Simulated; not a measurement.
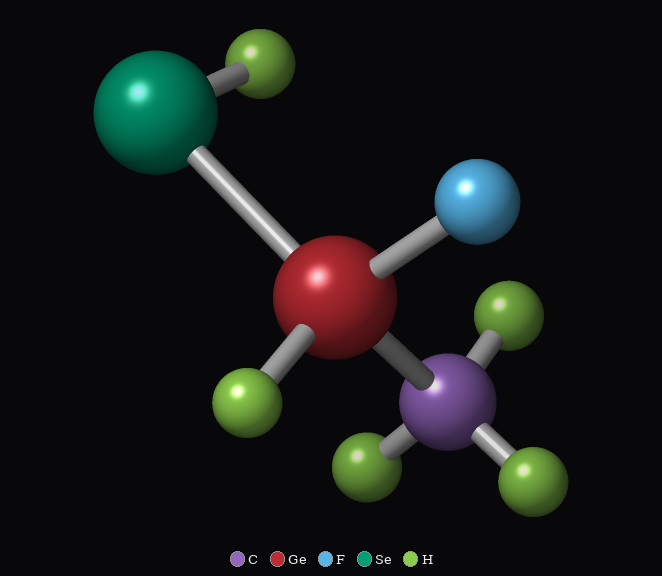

The picture shows the input geometry.

Input file:

```yaml
crystal:
  periodic: [false, false, false]
  atoms:
    - {symbol: C, position_ang: [0.026442, 0.624333, -1.057753]}
    - {symbol: Ge, position_ang: [0.372631, -0.728714, 0.281272]}
    - {symbol: F, position_ang: [1.905238, -0.294190, 0.997040]}
    - {symbol: Se, position_ang: [-1.254155, -0.796588, 1.962841]}
    - {symbol: H, position_ang: [-0.911182, 0.411406, -1.571680]}
    - {symbol: H, position_ang: [-0.039811, 1.601857, -0.579592]}
    - {symbol: H, position_ang: [0.843612, 0.636632, -1.780079]}
    - {symbol: H, position_ang: [0.551032, -2.165480, -0.229985]}
    - {symbol: H, position_ang: [-1.405307, 0.664544, 1.960837]}
basis:
  gaussian: {orbitals: def2-SVP}
hamiltonian: {xc: {name: revPBE}}
md: {timestep: 1 fs, n_steps: 30, ensemble: nvt_nose_hoover, temperature: 300, initial_velocities: maxwell_boltzmann, seed: 509}
```

It was started with:

```sh
dft run in.yaml --threads 4 --pin off --events-out ev --progress --plain --max-ram 10444MiB
```

Output (its end):

```
mean field -125675.94091093 eV, -4618.5056422642 hartree, gradient 1.3e-5 eV, S^2 0.000000; 1 other end points of the search recorded, 0 dependent functions left out
the calculation of the forces begins
reference -125675.94095276 eV, -4618.5056438017 hartree; 43, 43 occupied and 74, 74 virtual orbitals, 1293 factors
md step    30: t =    30.00 fs  T =   121.9 K  F+E_penalty+E_count = -125675.94091093 eV  E_kin = 0.110264 eV  conserved = -125675.83607161 eV  (28 SCF iters)
Total energy: -125675.94095276 eV, -4618.5056438017 hartree
Atom 0 at    -0.016520     0.669672    -1.067291 Å, force     1.038763     0.041121     0.296122 eV/Å
Atom 1 at     0.356444    -0.732881     0.328472 Å, force     1.314193     0.936291    -0.812135 eV/Å
Atom 2 at     2.008428    -0.291412     0.942298 Å, force    -0.747746    -0.249115    -0.172477 eV/Å
Atom 3 at    -1.255005    -0.799449     1.934540 Å, force    -0.733254    -1.124680     1.045764 eV/Å
Atom 4 at    -0.955976     0.415603    -1.555396 Å, force    -0.683427     0.058854    -0.178624 eV/Å
Atom 5 at     0.015505     1.756790    -0.724776 Å, force    -0.090118    -1.102657    -0.057124 eV/Å
Atom 6 at     0.784646     0.512864    -1.826563 Å, force    -0.059697     0.220109     0.071575 eV/Å
Atom 7 at     0.452309    -2.227251    -0.088605 Å, force     0.102484     0.095783    -0.210664 eV/Å
Atom 8 at    -1.458204     0.622732     1.956517 Å, force    -0.141199     1.124293     0.017564 eV/Å
Dipole moment:    -0.359536     0.140375    -0.352809 e Å
```

The run converged.

Timing: the run behind this (9 atoms in its input) took 42 s on 4 threads of Arm Neoverse V1. The host was shared, so the time is rough. The program was a development build.
